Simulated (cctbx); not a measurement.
# What bonding does to the structure factors of LiAg

LiAg in the cubic space group Pm3̄m, with a = 3.193 Å. Static structure factors of the conventional cell, from a PBE density from GPAW (a 550 eV cutoff and 7 × 7 × 7 k-points), are set against those of free spherical atoms at the same places. The geometry is the one relaxed with PBE.

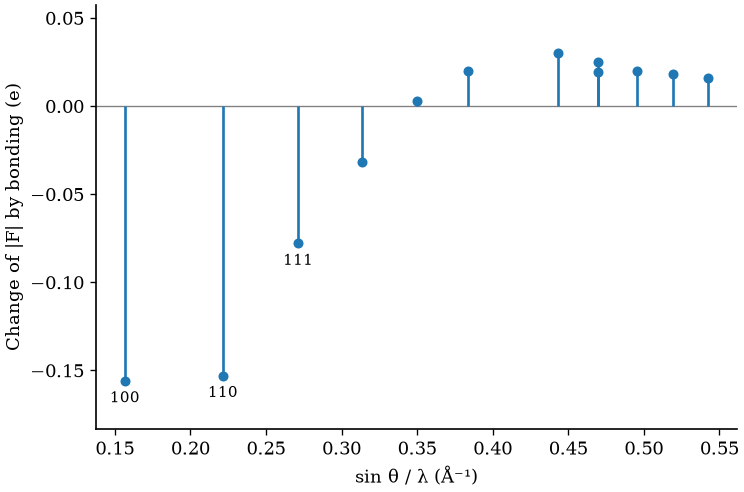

Among the reflections shown the largest change is on 100: |F| goes from 38.84 to 38.68 e, a change of −0.4 %. Past 0.35 Å⁻¹ no reflection shown changes by more than 0.03 e. Bonding rearranges the outer electrons, which are spread out and therefore scatter to small angles alone.

```
reflection  d (Å)  free atoms (e)  crystal (e)  change (e)
       100  3.193           38.84        38.68      −0.156
       110  2.257           38.48        38.33      −0.153
       111  1.843           32.36        32.28      −0.078
       200  1.596           33.17        33.14      −0.032
       210  1.428           28.52        28.52       0.003
       211  1.303           29.71        29.73       0.020
       220  1.129           27.25        27.28       0.030
       221  1.064           24.08        24.10       0.025
```

Whether LiAg takes this structure at room conditions isn't tested here.

Values given without a source come from calculations.

Measured cost of this study's runs, whether or not they are used above (LiAg), on shared hosts:

| program | run | level | atoms | k-mesh | cutoff | hardware | wall time |
| --- | --- | --- | --- | --- | --- | --- | --- |
| GPAW | SCF and density | PBE | 2 | 7×7×7 | 550 eV | 4 MPI ranks of Arm Neoverse V1 | 5.3 s |
| cctbx | structure factors | – | – | – | – | 1 thread of Arm Neoverse V1 | 0.29 s |

Each time is that of one step. Some steps read the files of earlier runs, which need not all be listed here.
